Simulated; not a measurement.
**Run report: Ga5H2N5, single-point calculation**

The run: single-point calculation of Ga5H2N5 (12 atoms in the cell). Method and program: DFT, PBE, plane waves, PAW, spin-polarised.

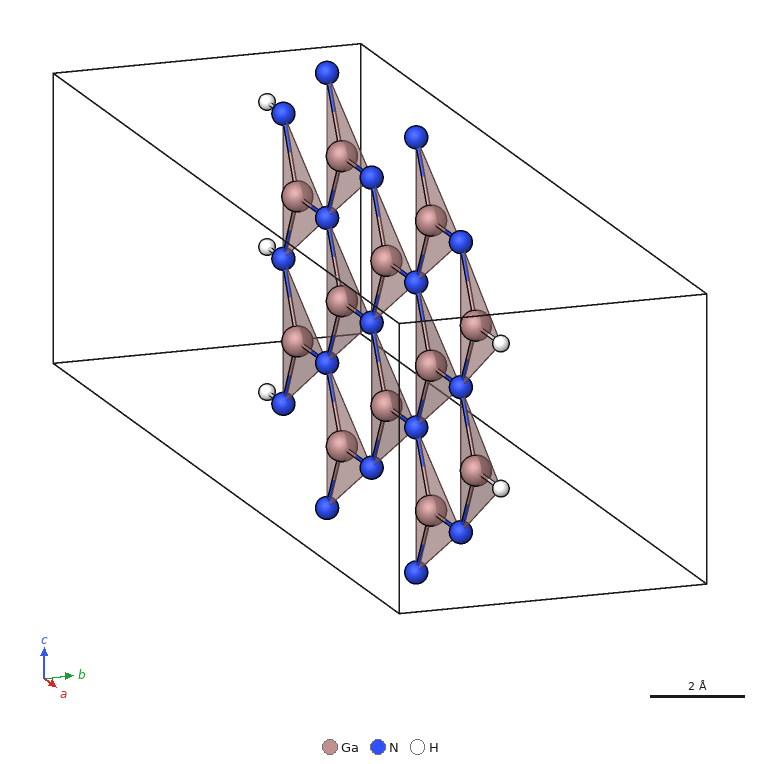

The structure as given in the input (polyhedral view of the 2 repeat of the cell, with the vacuum cut short, seen slightly off an axis; polyhedra are completed across the faces of the cell).

### The input
```yaml
crystal:
  lattice:
    - [23.6, 0.0, 0.0]
    - [0.0, 9.3, 0.0]
    - [0.0, 0.0, 3.2144761031]
  atoms:
    - { symbol: Ga, position: [0.271913858, 0.5, 0.5], spin: 1.0 }
    - { symbol: Ga, position: [0.3895891934, 0.5, 0.0] }
    - { symbol: Ga, position: [0.5073953023, 0.5, 0.5] }
    - { symbol: Ga, position: [0.6252812172, 0.5, 0.0] }
    - { symbol: Ga, position: [0.7439179993, 0.5, 0.5], spin: -1.0 }
    - { symbol: "N", position: [0.2348989018, 0.5, 0.0], spin: 1.0 }
    - { symbol: "N", position: [0.350414119, 0.5, 0.5] }
    - { symbol: "N", position: [0.4682400866, 0.5, 0.0] }
    - { symbol: "N", position: [0.5860764049, 0.5, 0.5] }
    - { symbol: "N", position: [0.7040879385, 0.5, 0.0], spin: -1.0 }
    - { symbol: H, position: [0.8098342684, 0.5, 0.5] }
    - { symbol: H, position: [0.1918252868, 0.5, 0.0] }
basis:
  ecutwfc: "300 eV"
  precision: f64
kpoints:
  mp_grid: { grid: [1, 1, 17] }
hamiltonian:
  xc: pbe
scf:
  occupations: { method: gaussian, width: 0.05 }
  algorithm: direct_min
  eigensolver: { kind: davidson }
output:
  forces: true
  eigenvalues: true
  stress: true
magnetization:
  spin_polarized: true
```

Hardware: 4 threads of Intel Xeon (Granite Rapids), 32 GiB of memory available, shared host.

Launch command:
```bash
dft run input.yaml --threads 4 --pin off --max-ram 11264MiB --backend cpu --events-out ev --progress --plain --runs-dir out
```

### Log
```
Warning: basis.ecutwfc = 300 eV is below the records' recommended 420 eV, and the density's cutoff is lower with it unless basis.ecutrho_ratio is high enough to keep the records' density cutoff: compare with a run at a higher cutoff
Engine: dft, x86_64-unknown-linux-gnu
Pseudopotentials: kind: paw
Pseudopotential: Ga, paw, valence charge 13, recommended cutoff 420 eV (normal), Ga.paw
Pseudopotential: N, paw, valence charge 5, recommended cutoff 420 eV (normal), N.paw
Pseudopotential: H, paw, valence charge 1, recommended cutoff 420 eV (normal), H.paw
Functional definition: PBE
  parameter kappa = 0.804
  parameter beta = 0.06672455060314922
  exchange = pbe_x(kappa = kappa, mu = beta*pi^2/3)
  correlation = pbe_c(beta = beta)
Crystal: 12 atoms, lattice volume = 705.513 Å³
Basis set: ecut = 300 eV, 8341 PW (Γ), exchange–correlation on 270×108×40 points (8 copies of the dense FFT grid, shifted against one another)
Bands: 60, of which v1, the nominal top of the filled ones, is band 46 counted from 1 (45 counted from 0)
Symmetry: 4 space group operations
Space group: Pmm2 (ITA 25), of the structure as read, at distance tolerance 8.9e-5 Å
Magnetic group: BNS 25.57 (UNI 155), of the structure as read, at distance tolerance 8.9e-5 Å
k-points: 9 of 17
Non-local potential: Ga, projectors of the file, l = 0: 2, l = 1: 2, l = 2: 3, l = 3: 1
Non-local potential: N, projectors of the file, l = 0: 2, l = 1: 2, l = 2: 1
Non-local potential: H, projectors of the file, l = 0: 2, l = 1: 1
PAW form: soft (Blöchl's): semilocal exchange-correlation on the pseudo side does not see the compensation charge
PAW one-centre angular grid: Ga, 590 points (default); XC on 64 Gauss nodes
PAW one-centre angular grid: N, 110 points (default); XC on 64 Gauss nodes
PAW one-centre angular grid: H, 110 points (default); XC on 64 Gauss nodes
Initial density: superposition of atomic densities (neutral atoms: chi_scale 0, normalization atom)
Starting moments: Σ|m| = 4 μB on 4 of 12 sites
Starting magnetic order: compensated ferrimagnet; no operation exchanges its spin sublattices
Initial wavefunctions: pseudopotential atomic-orbital guess
Functional: x = pbe(κ = 0.804, μ = 0.2195149727645171), c = pbe(β = 0.06672455060314922)
iter 1 solved again at ethr=5.45e-2 eV; its pass at ethr=1.00e-1 eV (dr2=5.01e1 eV) is discarded
SCF iter   1: F=—  HF=-20878.947025 eV  |F-HF|=—  |Δ(HF+E_count)|=         —  Δρ=4.60e-2 (↑4.55e-2 ↓4.60e-2)  dr2=5.02e1  dr2_m=4.94e0  M=0.000 μB ∫|m|=0.485 μB  β_m=0.30  ethr=5.45e-2  ⟨swp⟩=2.6  Hψ=5310  notcnv=0
preconditioner: auto → Resta (q_TF=auto, 1.943 Å⁻¹)  ε∞=1.7  [insulator: Δε(μ)=4.024 eV  Ē_g=15.759 eV  σ=0.050 eV  W_gap=1.00  n_scr=62 (ndim 8)  ℏωp=13.4 eV  f_vac=0.666  D(μ)=0.00/eV (n_scr^D=0)  ε∞_Penn≈1.7  vacuum switching on, ρ_ref=1.8e-2 e/Å³]
spin=Collinear: Resta preconditioning applied to the charge; magnetization (m = ρ↑ − ρ↓) channel mixes plain (no charge-response kernel on spin).
iter 2 solved again at ethr=5.09e-3 eV; its pass at ethr=5.45e-2 eV (dr2=4.68e0 eV) is discarded
SCF iter   2: F=—  HF=-20866.363594 eV  |F-HF|=—  |Δ(HF+E_count)|=    1.26e1  Δρ=2.36e-2 (↑2.25e-2 ↓2.36e-2)  dr2=4.70e0  dr2_m=2.47e0  M=0.000 μB ∫|m|=0.429 μB  β_m=0.30  ethr=5.09e-3  ⟨swp⟩=5.2  Hψ=4956  notcnv=0  defer=28
SCF iter   3: F=—  HF=-20865.611179 eV  |F-HF|=—  |Δ(HF+E_count)|=   7.52e-1  Δρ=1.61e-2 (↑1.59e-2 ↓1.61e-2)  dr2=9.58e-1  dr2_m=1.25e0  M=0.000 μB ∫|m|=0.351 μB  β_m=0.30  ethr=5.09e-3  ⟨swp⟩=5.9  Hψ=2810  notcnv=0  defer=7
SCF iter   4: F=—  HF=-20865.567564 eV  |F-HF|=—  |Δ(HF+E_count)|=   4.36e-2  Δρ=1.01e-2 (↑1.01e-2 ↓9.87e-3)  dr2=7.46e-2  dr2_m=6.28e-1  M=0.000 μB ∫|m|=0.288 μB  β_m=0.30  ethr=1.04e-3  ⟨swp⟩=5.5  Hψ=2670  notcnv=0  defer=16
SCF iter   5: F=—  HF=-20865.632482 eV  |F-HF|=—  |Δ(HF+E_count)|=   6.49e-2  Δρ=7.08e-3 (↑7.07e-3 ↓7.08e-3)  dr2=5.77e-3  dr2_m=3.22e-1  M=0.000 μB ∫|m|=0.228 μB  β_m=0.30  ethr=8.11e-5  ⟨swp⟩=5.7  Hψ=2803  notcnv=0  defer=10
SCF iter   6: F=—  HF=-20865.670293 eV  |F-HF|=—  |Δ(HF+E_count)|=   3.78e-2  Δρ=5.10e-3 (↑5.08e-3 ↓5.10e-3)  dr2=1.33e-3  dr2_m=1.67e-1  M=0.000 μB ∫|m|=0.182 μB  β_m=0.30  ethr=6.27e-6  ⟨swp⟩=3.8  Hψ=2515  notcnv=0  defer=3
Mixer restart at iter 6: flushing history
spin-set hold released at iteration 6 (site moments contracting): the magnetisation degrees of freedom join the quasi-Newton model from the next iteration; the mixer history was flushed
SCF iter   7: F=—  HF=-20865.689602 eV  |F-HF|=—  |Δ(HF+E_count)|=   1.93e-2  Δρ=3.67e-3 (↑3.66e-3 ↓3.67e-3)  dr2=6.48e-4  dr2_m=8.68e-2  M=0.000 μB ∫|m|=0.146 μB  ethr=1.45e-6  ⟨swp⟩=3.7  Hψ=2360  notcnv=0  defer=2
Mixer restart at iter 7: flushing history
SCF iter   8: F=—  HF=-20865.712914 eV  |F-HF|=—  |Δ(HF+E_count)|=   2.33e-2  Δρ=3.49e-4 (↑3.49e-4 ↓3.30e-4)  dr2=8.87e-5  dr2_m=7.31e-4  M=0.000 μB ∫|m|=0.034 μB  ethr=7.04e-7  ⟨swp⟩=4.4  Hψ=3372  notcnv=0  defer=4
SCF iter   9: F=—  HF=-20865.713547 eV  |F-HF|=—  |Δ(HF+E_count)|=   6.33e-4  Δρ=1.91e-5 (↑1.91e-5 ↓1.61e-5)  dr2=2.73e-6  dr2_m=1.45e-6  M=0.000 μB ∫|m|=0.002 μB  ethr=9.64e-8  ⟨swp⟩=3.1  Hψ=2380  notcnv=0  defer=1
SCF iter  10: F=—  HF=-20865.713548 eV  |F-HF|=—  |Δ(HF+E_count)|=   9.39e-7  Δρ=2.02e-6 (↑1.70e-6 ↓2.02e-6)  dr2=5.81e-8  dr2_m=7.96e-9  M=0.000 μB ∫|m|=0.000 μB  ethr=2.96e-9  ⟨swp⟩=3.1  Hψ=2326  notcnv=0  defer=1
SCF iter  11: F=—  HF=-20865.713548 eV  |F-HF|=—  |Δ(HF+E_count)|=   6.04e-9  Δρ=4.36e-7 (↑4.36e-7 ↓3.60e-7)  dr2=2.14e-9  dr2_m=3.45e-10  M=0.000 μB ∫|m|=0.000 μB  ethr=6.31e-11  ⟨swp⟩=3.1  Hψ=2602  notcnv=0  defer=1
SCF iter  12: F=-20865.713548 eV  HF=-20865.713548 eV  |F-HF|=6.62e-10  |Δ(HF+E_count)|=  7.49e-10  Δρ=1.70e-7 (↑1.70e-7 ↓1.44e-7)  dr2=5.12e-10  dr2_m=3.41e-11  M=0.000 μB ∫|m|=0.000 μB  ethr=2.33e-12  ⟨swp⟩=3.9  Hψ=2770  notcnv=0
SCF iter  13: F=-20865.713548 eV  HF=-20865.713548 eV  |F-HF|=6.77e-10  |Δ(HF+E_count)|=    0.00e0  Δρ=1.70e-7 (↑1.70e-7 ↓1.45e-7)  dr2=5.12e-10  dr2_m=3.56e-11  M=0.000 μB ∫|m|=0.000 μB  ethr=1.00e-12  ⟨swp⟩=4.0  Hψ=3047  notcnv=0
SCF 1 converged in 13 iterations: F = -20865.713548 eV  dr2 = 5.12e-10
  greatest PAW one-centre occupation: 0.995 electrons in one spin orbital (limit 2), on the Ga atom at site 0 (counted from 0), in its partial waves of l = 2
```

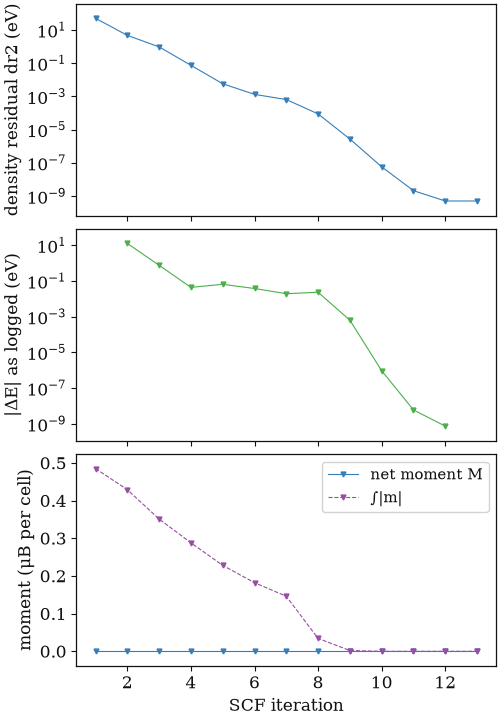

Convergence of the self-consistent field: density residual dr2, size of the energy change and magnetic moment against the SCF iteration. The residual falls almost steadily, with no more than small rises. The net moment stays at 0.0 μB per cell, and ∫|m| falls to zero.

```
WARN: the starting moments were not kept: the SCF closed with an absolute magnetisation of 8.5e-6 μB, where they sum to 4 μB in size (4 sites). That is at most 0.1 of that sum. Measured as dr2_m measures the in/out step, that magnetisation stands 8.9e-12 eV from none, at or under the dr2_threshold of 1.0e-7 eV: it is no larger than a step whose dr2_m would equal this threshold. The system may hold no moment; this SCF shows only that its start led to no more than that. To try another start: raise the starting moments (crystal.atoms[].spin, magnetization.per_species, magnetization.initial_magnetization, or on a non-collinear deck that types none of these the spinor_matrix: blocks that start its atoms; where the total moment is fixed, keep their sum and leave initial_magnetization as it is; typed ones take the place of any that the run laid by itself, positive ones on a crystal's lanthanoids without a Hubbard term where scf.initial_density.shell_occupations: [] is typed) or, if the notice of its spin-set hold's release reads "site moments contracting" or "site moments show no strong build", lengthen the hold (scf.mixing.spin_hold: { on: { confirm: 4 } }). Each may lead to a state that holds a moment. A second SCF, from the converged charge density, with the starting moments and any scf.initial_density.shell_occupations laid on it anew, would have followed, and was not run: the deck does not ask for one (magnetization.retry_lost_moments is false, the default). To let it run, set magnetization.retry_lost_moments: true and run the deck again, where that key's refused combinations let it; where memory then withholds it, that run's warning says so.
SCF converged after 13 iterations
Magnetization: 0.0000 μB (46.0000 up, 46.0000 down)
Absolute magnetization: 0.0000 μB (∫|ρ↑−ρ↓|, with the PAW one-centre terms)
Spin contamination: 0.0000 ħ² per cell (⟨S²⟩ above its minimum at these occupations)
Per-site moments (μB) at R_I (Å): [(1.8552265164189004e-8, 0.7545829182108545), (1.0610676480812478e-7, 0.7648480986604201), (-2.9612123735928556e-8, 0.7647517213864908), (-2.315069404587746e-8, 0.7649924898387985), (5.229436577449034e-8, 0.641694879688499), (9.202126671285423e-8, 0.41932164202500033), (-2.0032297560883088e-6, 0.7642000408349998), (2.5993108331838395e-7, 0.7647517213864908), (8.926706384461682e-7, 0.7649924898387985), (-3.7188754404992557e-7, 0.7671834318555008), (1.3057161324322084e-7, 0.641694879688499), (-1.6762440363296378e-8, 0.41932164202500033)]
Free energy (F): -20865.713548 eV
Harris-Foulkes:  -20865.713548 eV  (|F-HF|=6.77e-10)
Internal energy: -20865.713548 eV  (E = F + TS)
E sigma→0 (E₀):  -20865.713548 eV
Fermi energy:    -1.674773 eV
--- Per-component energies (eV) ---
  E_band       = -1158.992271
  E_kinetic    = 1255.826418
  E_local      = -42524.001876  (includes V_loc(G=0)·N_el)
  E_nonlocal   = 2374.798741
  E_hartree    = 20309.827157
  E_xc         = -657.765999
  E_vxc        = -686.802999  (∫ρ·V_xc dr)
  E_paw        = -10604.081932  (= ΣΔE_a)
  E_vpaw       = -2198.467800  (= ΣTr[D̂ρ^β])
  E_aug_tail   = 0.001391  (compensation charges beyond the density's cutoff)
  E_ewald      = 8979.682553
  E_smearing   = -0.000000  (= −TS)
  E_closure    = 0.000000  (closes the sum)
  Σ components = -20865.713548   (vs F -20865.713548, Δ=0.00e0)
--- Forces (eV/Å), atoms counted from 1 ---
  atom   1  Ga     0.05888399     0.00000000     0.00000000
  atom   2  Ga     0.00058740     0.00000000     0.00000000
  atom   3  Ga     0.00485495     0.00000000     0.00000000
  atom   4  Ga     0.00693453     0.00000000     0.00000000
  atom   5  Ga    -0.00398504     0.00000000     0.00000000
  atom   6  N     -0.07145516     0.00000000     0.00000000
  atom   7  N      0.00264045     0.00000000     0.00000000
  atom   8  N     -0.00609555     0.00000000     0.00000000
  atom   9  N     -0.00510197     0.00000000     0.00000000
  atom  10  N     -0.00331193     0.00000000     0.00000000
  atom  11  H      0.07711318     0.00000000     0.00000000
  atom  12  H     -0.06108300     0.00000000     0.00000000
  max |Σ_I F_I| component: 1.81e-5 eV/Å
--- Stress (GPa, compression-positive) ---
        0.257849       0.000000       0.000000
        0.000000      -0.041162       0.000000
        0.000000       0.000000       0.283928
  P = ⅓ Tr σ = 0.1669 GPa (1.669 kbar)
--- Band table (eV; the first three rows and the last of 18) ---
  k-point 0 ↑: bands = ["-18.2822", "-18.1649", "-17.9760", "-17.8096", "-17.6989", "-16.5174", "-16.4826", "-16.4812", "-16.4518", "-16.4374", "-16.4189", "-16.4053", "-16.3782", "-16.3708", "-16.3376", "-16.3351", "-16.2864", "-16.2710", "-16.2572", "-16.2435", "-16.2320", "-16.1929", "-16.1904", "-16.1703", "-16.1610", "-15.7235", "-15.4588", "-15.2519", "-14.9109", "-14.5048", "-9.1267", "-8.6466", "-7.5372", "-6.1218", "-5.3541", "-5.0192", "-4.9051", "-4.6768", "-4.6388", "-4.5100", "-4.2153", "-3.9092", "-3.7403", "-3.5772", "-3.4011", "-3.3698", "-0.4366", "0.2994", "1.0069", "1.2317", "1.5911", "1.9797", "2.1017", "2.1674", "2.3268", "2.4536", "2.5421", "2.5975", "2.7159", "2.8547"]
  k-point 1 ↑: bands = ["-18.2645", "-18.1488", "-17.9639", "-17.8011", "-17.6917", "-16.5198", "-16.5023", "-16.4617", "-16.4540", "-16.4372", "-16.4206", "-16.4007", "-16.3808", "-16.3756", "-16.3347", "-16.3320", "-16.2869", "-16.2730", "-16.2564", "-16.2440", "-16.2337", "-16.1967", "-16.1891", "-16.1741", "-16.1633", "-15.7029", "-15.4436", "-15.2334", "-14.8886", "-14.4818", "-9.1088", "-8.6299", "-7.5390", "-6.1567", "-5.3137", "-5.0741", "-4.9805", "-4.7945", "-4.7739", "-4.4748", "-4.3317", "-3.9137", "-3.8801", "-3.6416", "-3.4895", "-3.3786", "-0.2821", "0.4064", "1.1038", "1.2495", "1.6953", "2.0418", "2.1800", "2.2474", "2.4029", "2.4663", "2.5520", "2.6844", "2.7258", "2.9194"]
  k-point 2 ↑: bands = ["-18.2142", "-18.1031", "-17.9304", "-17.7776", "-17.6721", "-16.5372", "-16.5079", "-16.4579", "-16.4470", "-16.4361", "-16.4177", "-16.3981", "-16.3887", "-16.3725", "-16.3333", "-16.3228", "-16.2891", "-16.2780", "-16.2506", "-16.2465", "-16.2381", "-16.2040", "-16.1893", "-16.1750", "-16.1701", "-15.6476", "-15.3969", "-15.1781", "-14.8234", "-14.4156", "-9.0517", "-8.5799", "-7.5559", "-6.2923", "-5.5001", "-5.1947", "-5.1793", "-5.1045", "-4.8659", "-4.6190", "-4.3715", "-4.3071", "-3.9502", "-3.7936", "-3.6228", "-3.3101", "0.0787", "0.6741", "1.2988", "1.3447", "1.9416", "2.2127", "2.2214", "2.4947", "2.5538", "2.5773", "2.6452", "2.7496", "2.9449", "3.1125"]
  k-point 8 ↓: bands = ["-17.8198", "-17.7133", "-17.6780", "-17.6435", "-17.6063", "-16.5910", "-16.4632", "-16.4603", "-16.4169", "-16.4153", "-16.3719", "-16.3613", "-16.3472", "-16.3290", "-16.2971", "-16.2891", "-16.2888", "-16.2545", "-16.2532", "-16.2281", "-16.2153", "-16.1822", "-16.1819", "-16.1450", "-16.1343", "-15.1026", "-14.4181", "-14.3519", "-14.2819", "-14.2073", "-8.9653", "-8.8824", "-8.7545", "-8.5673", "-8.3559", "-7.6923", "-6.1856", "-5.7957", "-5.4411", "-5.2357", "-4.8628", "-3.4430", "-3.3407", "-3.2495", "-3.1761", "-2.9447", "1.2645", "1.9516", "2.0336", "2.1690", "2.2239", "2.3414", "2.6273", "2.9235", "3.3197", "3.5992", "4.0731", "4.1679", "4.9032", "5.0043"]
```

### Results in brief

| quantity | value |
| --- | --- |
| outcome | converged |
| electrons treated | 92 |
| free energy | −20865.7135 eV |
| Fermi energy | −1.675 eV |
| gap on the k-point mesh | 2.48 eV |
| net moment of the cell | 0.00 μB |
| integrated absolute moment | 0.00 μB |
| largest force (length of the vector) | 0.077 eV/Å |
| wall time | 32 s (CPU time 2.1 min) |
| peak memory | 1.5 GiB |

### Notes

Settings chosen away from the usual ones: scf.algorithm set to direct_min; basis.ecutwfc set to 300 eV (from 420); scf.eigensolver.kind set to davidson; basis.precision set to f64. These settings are looser than, or depart from, a standard set-up, so the numbers are not reference values for this system. Warnings of the run: the cutoff is below the recommended one; some starting moments were not kept.
